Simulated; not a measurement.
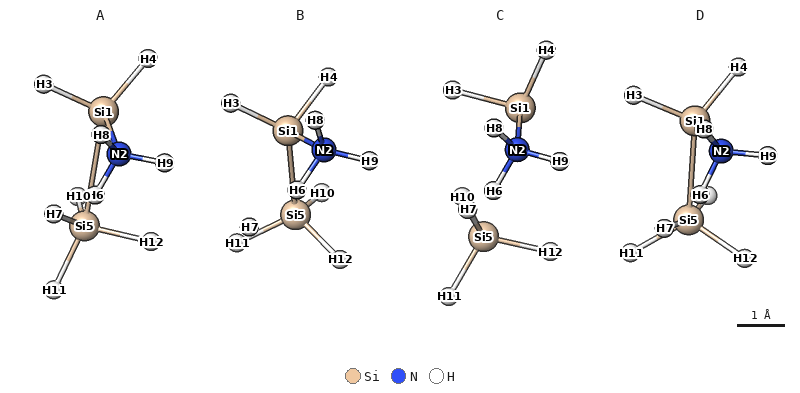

4 geometries from one constrained relaxation of Si2NH9, in shuffled order. A ball-and-stick model, seen from a free direction.

The reaction that was planned forms Si1–H7, N2–H6 and breaks Si1–N2, H6–H7 (atoms numbered from 1 in input order).

Computed with RKS PBE0-D4/def2-SVP. Set-up: held fixed: the distance between atoms 1 (Si) and 7 (H), the distance between atoms 2 (N) and 6 (H), the distance between atoms 1 (Si) and 2 (N), the distance between atoms 6 (H) and 7 (H), counting from 1; force threshold 0.04 eV/Å; at most 150 steps.

> Order the frames from highest to lowest energy.

B, D, A, C. They are steps 0, 8, 14, 23, at +15.3 kcal/mol, +9.31 kcal/mol, +4.27 kcal/mol relative to the last. After 23 geometry steps the energy has fallen by 15.3 kcal/mol. The largest force component left free by the constraints goes from 0.71 to 0.009 eV/Å. The largest move after the best rigid fit is that of H10, 1.33 Å. By element the largest moves are H 1.33 Å, Si 0.86 Å, N 0.15 Å. Some distances before and after: Si5–H7 2.647 → 1.505 Å, Si1–Si5 2.295 → 3.164 Å, Si1–H3 1.456 → 1.530 Å, Si1–H4 1.481 → 1.534 Å. New bonds form: Si5–H7 (2.65 → 1.50 Å). Bonds break: Si1–Si5 (2.30 → 3.16 Å). Bond angles that change, for instance: Si1–N2–H6 92.7° → 102.8°, N2–Si1–H3 99.0° → 90.4°, H10–Si5–H12 105.4° → 113.9°.

The PBE0-D4/def2-SVP run behind this (12 atoms in its input) took 25 s of wall time on 4 threads of Arm Neoverse V2. Command: `dft run in.yaml --threads 4 --pin off --events-out ev --progress --plain --max-ram 9574MiB`. The host was shared, and the program was a development build.
